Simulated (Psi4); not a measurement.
**Property calculation of C₂H₃B (charge −1)**

- system: C₂H₃B, charge −1, multiplicity 2
- method: HF/3-21G, UHF (Psi4 1.11)

The geometry comes from this level: GFN2-xTB.

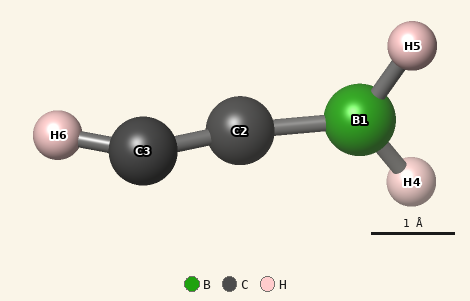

The structure as given in the input (ball-and-stick view, seen at a tilt; atoms are numbered from 1 in the order of the input). Bond lengths as drawn: B–C 1.46 Å, B–H 1.22 Å, C–C 1.25 Å and C–H 1.08 Å.

Input file (job.inp):
```
memory 1.6 GB

molecule {
  -1 2
  B     -0.791940     0.490860    -0.562860
  C      0.278910    -0.170930     0.184940
  C      1.317630    -0.705910     0.621920
  H     -1.626060    -0.143190    -1.186300
  H     -0.929720     1.701840    -0.551890
  H      1.751180    -1.172680     1.494200
  symmetry c1
}

set basis 3-21G
set reference uhf
set puream true
set scf_type pk
set maxiter 150

e, wfn = energy("hf", return_wfn=True)
oeprop(wfn, "DIPOLE", "QUADRUPOLE", "MULLIKEN_CHARGES", "LOWDIN_CHARGES", title="HF")
```

Machine: 1 thread of Intel Xeon (Granite Rapids), 64 GiB of memory available, shared host.

Run as:
```bash
psi4 -n 1 job.inp job.out
```

What the program printed:
```
Psi4 1.11 release

   => Loading Basis Set <=

    Name: 3-21G
    Role: ORBITAL
    Keyword: BASIS

         ---------------------------------------------------------
                                   SCF
                              UHF Reference
                        1 Threads,   1525 MiB Core
         ---------------------------------------------------------

  ==> Geometry <==

    Molecular point group: c1
    Full point group: C1

    Geometry (in Angstrom), charge = -1, multiplicity = 2:

       Center              X                  Y                   Z               Mass
    ------------   -----------------  -----------------  -----------------  -----------------
         B           -1.045113041167     0.615201741164    -0.648042390468    11.009305360000
         C            0.025736958833    -0.046588258836     0.099757609532    12.000000000000
         C            1.064456958833    -0.581568258836     0.536737609532    12.000000000000
         H           -1.879233041167    -0.018848258836    -1.271482390468     1.007825032230
         H           -1.182893041167     1.826181741164    -0.637072390468     1.007825032230
         H            1.498006958833    -1.048338258836     1.409017609532     1.007825032230

  Running in c1 symmetry.

  Rotational constants: A =      6.69179  B =      0.30288  C =      0.29336 [cm^-1]
  Rotational constants: A = 200614.79332  B =   9080.13824  C =   8794.73090 [MHz]
  Nuclear repulsion =   46.447729646000546

  Charge       = -1
  Multiplicity = 2
  Electrons    = 21
  Nalpha       = 11
  Nbeta        = 10

  ==> Algorithm <==

  SCF Algorithm Type is PK.
  DIIS enabled.
  MOM disabled.
  Fractional occupation disabled.
  Guess Type is SAD.
  Energy threshold   = 1.00e-06
  Density threshold  = 1.00e-06
  Integral threshold = 1.00e-12

  ==> Primary Basis <==

  Basis Set: 3-21G
    Blend: 3-21G
    Number of shells: 21
    Number of basis functions: 33
    Number of Cartesian functions: 33
    Spherical Harmonics?: true
    Max angular momentum: 1

  ==> Integral Setup <==

  Using in-core PK algorithm.
   Calculation information:
      Number of atoms:                   6
      Number of AO shells:              21
      Number of primitives:             36
      Number of atomic orbitals:        33
      Number of basis functions:        33

      Integral cutoff                 1.00e-12
      Number of threads:                 1

  Performing in-core PK
  Using 315282 doubles for integral storage.
  We computed 25294 shell quartets total.
  Whereas there are 26796 unique shell quartets.

  ==> DiskJK: Disk-Based J/K Matrices <==

    J tasked:                  Yes
    K tasked:                  Yes
    wK tasked:                  No
    Memory [MiB]:             1144
    Schwarz Cutoff:          1E-12

  Minimum eigenvalue in the overlap matrix is 5.8828906604E-03.
  Reciprocal condition number of the overlap matrix is 1.5806917824E-03.
    Using symmetric orthogonalization.

  ==> Pre-Iterations <==

  SCF Guess: Superposition of Atomic Densities via on-the-fly atomic UHF (no occupation information).

   -------------------------
    Irrep   Nso     Nmo
   -------------------------
     A         33      33
   -------------------------
    Total      33      33
   -------------------------

  ==> Iterations <==

                        Total Energy        Delta E     RMS |[F,P]|

   @UHF iter SAD:  -100.34068756256792   -1.00341e+02   0.00000e+00
   @UHF iter   1:  -101.40538974979017   -1.06470e+00   9.80351e-03 DIIS/ADIIS
   @UHF iter   2:  -101.47009046135722   -6.47007e-02   4.86852e-03 DIIS/ADIIS
   @UHF iter   3:  -101.48466093722736   -1.45705e-02   1.46514e-03 DIIS/ADIIS
   @UHF iter   4:  -101.48708596031504   -2.42502e-03   7.80544e-04 DIIS/ADIIS
   @UHF iter   5:  -101.48887363952821   -1.78768e-03   5.30672e-04 DIIS/ADIIS
   @UHF iter   6:  -101.49013868719402   -1.26505e-03   3.87991e-04 DIIS/ADIIS
   @UHF iter   7:  -101.49118148712290   -1.04280e-03   2.94431e-04 DIIS/ADIIS
   @UHF iter   8:  -101.49213262793454   -9.51141e-04   1.80285e-04 DIIS/ADIIS
   @UHF iter   9:  -101.49250429330819   -3.71665e-04   7.94698e-05 DIIS
   @UHF iter  10:  -101.49254790740162   -4.36141e-05   3.55360e-05 DIIS
   @UHF iter  11:  -101.49255750497306   -9.59757e-06   1.60059e-05 DIIS
   @UHF iter  12:  -101.49255847651358   -9.71541e-07   9.10877e-06 DIIS
   @UHF iter  13:  -101.49255911959486   -6.43081e-07   2.85194e-06 DIIS
   @UHF iter  14:  -101.49255915548900   -3.58941e-08   6.14304e-07 DIIS
  Energy and wave function converged.

  ==> Post-Iterations <==

   @Spin Contamination Metric:   2.482701939E-01
   @S^2 Expected:                7.500000000E-01
   @S^2 Observed:                9.982701939E-01
   @S   Expected:                5.000000000E-01
   @S   Observed:                5.000000000E-01

    Orbital Energies [Eh]
    ---------------------

    Alpha Occupied:

       1A    -10.947394     2A    -10.918557     3A     -7.274115
       4A     -0.795238     5A     -0.546626     6A     -0.450601
       7A     -0.289695     8A     -0.247583     9A     -0.231586
      10A     -0.160281    11A     -0.022948

    Alpha Virtual:

      12A      0.425438    13A      0.426906    14A      0.539305
      15A      0.548723    16A      0.577045    17A      0.708809
      18A      0.809057    19A      0.859867    20A      0.909193
      21A      0.966129    22A      1.047472    23A      1.212978
      24A      1.251948    25A      1.275298    26A      1.453823
      27A      1.487778    28A      1.590232    29A      1.668048
      30A      1.673019    31A      1.728595    32A      2.018801
      33A      2.259799

    Beta Occupied:

       1A    -10.935593     2A    -10.923495     3A     -7.262852
       4A     -0.784569     5A     -0.514711     6A     -0.425207
       7A     -0.293825     8A     -0.255710     9A     -0.165216
      10A     -0.136892

    Beta Virtual:

      11A      0.347339    12A      0.435566    13A      0.469185
      14A      0.549070    15A      0.555552    16A      0.609704
      17A      0.694901    18A      0.835497    19A      0.874042
      20A      0.980694    21A      0.991782    22A      1.068073
      23A      1.257747    24A      1.267333    25A      1.311114
      26A      1.453437    27A      1.456683    28A      1.584750
      29A      1.665610    30A      1.682359    31A      1.742717
      32A      2.027413    33A      2.258284

    Final Occupation by Irrep:
              A
    DOCC [    10 ]
    SOCC [     1 ]
    NA   [    11 ]
    NB   [    10 ]

  @UHF Final Energy:  -101.49255915548900

   => Energetics <=

    Nuclear Repulsion Energy =             46.4477296460005462
    One-Electron Energy =                -232.2979171932836948
    Two-Electron Energy =                  84.3576283917941510
    Total Energy =                       -101.4925591554890048

  UHF NO Occupations:
  HONO-2 :    9  A 1.9493940
  HONO-1 :   10  A 1.9299274
  HONO-0 :   11  A 1.0000000
  LUNO+0 :   12  A 0.0700726
  LUNO+1 :   13  A 0.0506060
  LUNO+2 :   14  A 0.0030326
  LUNO+3 :   15  A 0.0017358

Computation Completed

Properties will be evaluated at   0.000000,   0.000000,   0.000000 [a0]

Properties computed using the SCF density matrix

 Multipole Moments:

 ------------------------------------------------------------------------------------
     Multipole            Electronic (a.u.)      Nuclear  (a.u.)        Total (a.u.)
 ------------------------------------------------------------------------------------

 L = 1.  Multiply by 2.5417464519 to convert [e a0] to [Debye]
 Dipole X            :          1.3318307           -0.4696363            0.8621944
 Dipole Y            :         -0.7301047            0.1248444           -0.6052603
 Dipole Z            :          0.6625514            0.1497082            0.8122596
 Magnitude           :                                                    1.3302199

 ------------------------------------------------------------------------------------

	total time  =          1 seconds =       0.02 minutes

Properties will be evaluated at   0.000000,   0.000000,   0.000000 [a0]

Properties computed using the HF density matrix

 Multipole Moments:

 ------------------------------------------------------------------------------------
     Multipole            Electronic (a.u.)      Nuclear  (a.u.)        Total (a.u.)
 ------------------------------------------------------------------------------------

 L = 1.  Multiply by 2.5417464519 to convert [e a0] to [Debye]
 Dipole X            :          1.3318307           -0.4696363            0.8621944
 Dipole Y            :         -0.7301047            0.1248444           -0.6052603
 Dipole Z            :          0.6625514            0.1497082            0.8122596
 Magnitude           :                                                    1.3302199

 L = 2.  Multiply by 1.3450342976 to convert [e a0^2] to [Debye ang]
 Quadrupole XX       :        -91.5306426           69.4160366          -22.1146060
 Quadrupole XY       :         39.9946981          -37.9656784            2.0290197
 Quadrupole XZ       :        -44.9441211           43.1510169           -1.7931042
 Quadrupole YY       :        -49.1995483           29.8863368          -19.3132115
 Quadrupole YZ       :         23.9330481          -23.2502689            0.6827792
 Quadrupole ZZ       :        -46.5651941           28.1967246          -18.3684694
 Traceless XX        :        -29.0988476           26.9163373           -2.1825103
 Traceless YY        :         13.2322467          -12.6133626            0.6188841
 Traceless ZZ        :         15.8666009          -14.3029747            1.5636262

 ------------------------------------------------------------------------------------
  Mulliken Charges: (a.u.)
   Center  Symbol    Alpha    Beta     Spin     Total
       1     B     3.06869  1.98074  1.08794 -0.04943
       2     C     2.65705  3.65047 -0.99341 -0.30752
       3     C     3.85201  2.62654  1.22548 -0.47855
       4     H     0.51033  0.64097 -0.13063 -0.15130
       5     H     0.51008  0.64074 -0.13066 -0.15082
       6     H     0.40184  0.46055 -0.05871  0.13761

   Total alpha = 11.00000, Total beta = 10.00000, Total charge = -1.00000

  Lowdin Charges: (a.u.)
   Center  Symbol    Alpha    Beta     Spin     Total
       1     B     3.14826  2.31276  0.83549 -0.46102
       2     C     2.72615  3.38024 -0.65409 -0.10640
       3     C     3.65988  2.68253  0.97735 -0.34242
       4     H     0.50784  0.57135 -0.06351 -0.07919
       5     H     0.50768  0.57125 -0.06356 -0.07893
       6     H     0.45018  0.48186 -0.03168  0.06796

  Total alpha = 11.00000, Total beta = 10.00000, Total charge = -1.00000

    Psi4 run time: 0:00:00.46
```

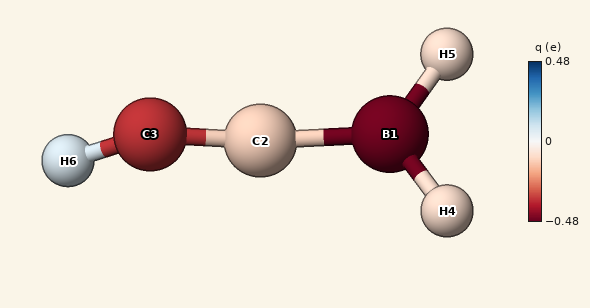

Löwdin charges, as the colour of each atom (ball-and-stick view, seen at a tilt; atoms are numbered from 1 in the order of the input). By element: B −0.46, C −0.34 to −0.11 and H −0.08 to +0.07 e.

Key numbers:

```csv
quantity,value
outcome,converged
total energy,−101.492559 hartree
basis functions,33
⟨S²⟩,0.998
wall time,1.2 s
peak memory,0.18 GiB
```

Remarks:

The record of the run, not the program, notes: spin contaminated. ⟨S²⟩ is 1.00 against 0.75 for a pure state: the solution is spin-contaminated.
